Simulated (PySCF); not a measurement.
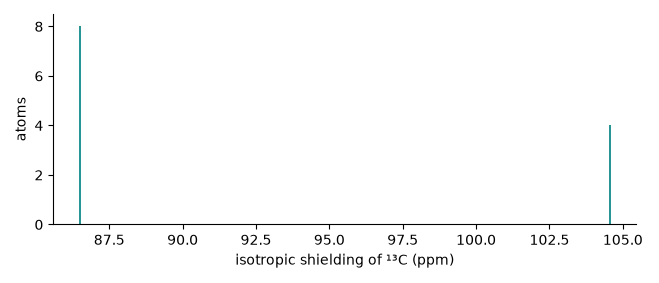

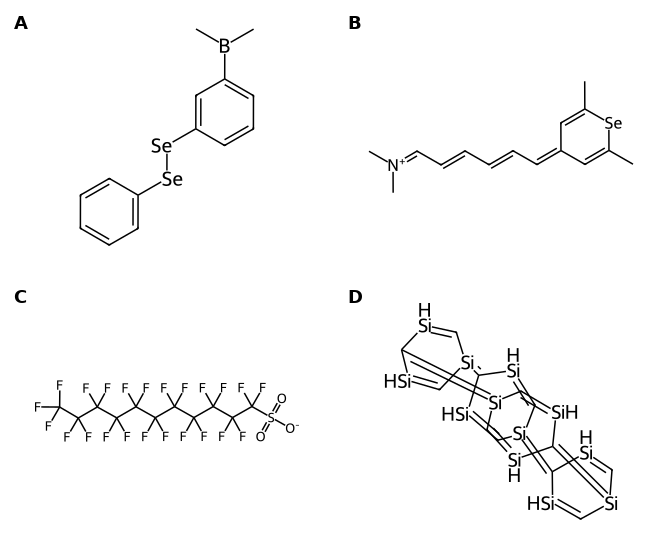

The sticks are computed shieldings of one of the molecules, for one fixed geometry (GFN2-xTB) with near-equal lines merged to their mean. Low shielding means a high chemical shift. Method: GIAO KT2/pcSseg-1 NMR shielding, non-relativistic, gas phase (PySCF 2.14.0).

**Which molecule gives this pattern?**

D, `c1[siH]c2[siH]c[si]1=c1[siH]c[si](c[siH]1)=c1[siH]c[si](c[siH]1)=c1[siH]c[si]=2c[siH]1`. Its 12 C atoms give lines at 86.5 (8 atoms), 104.5 (4 atoms) ppm.

The geometry is semi-empirical. Around B, Se, Si such bond lengths and angles can be off by a tenth of an ångström or more and by several degrees, and values that hang on the shape move with them.

Cost: 4 timed runs behind this (KT2/pcSseg-1 NMR shielding; inputs of 32 to 40 atoms) took 44 to 96 s of wall time each, on 1 to 2 threads of various AMD EPYC and Arm Neoverse processors. The hosts were shared with other jobs, which can slow a run.
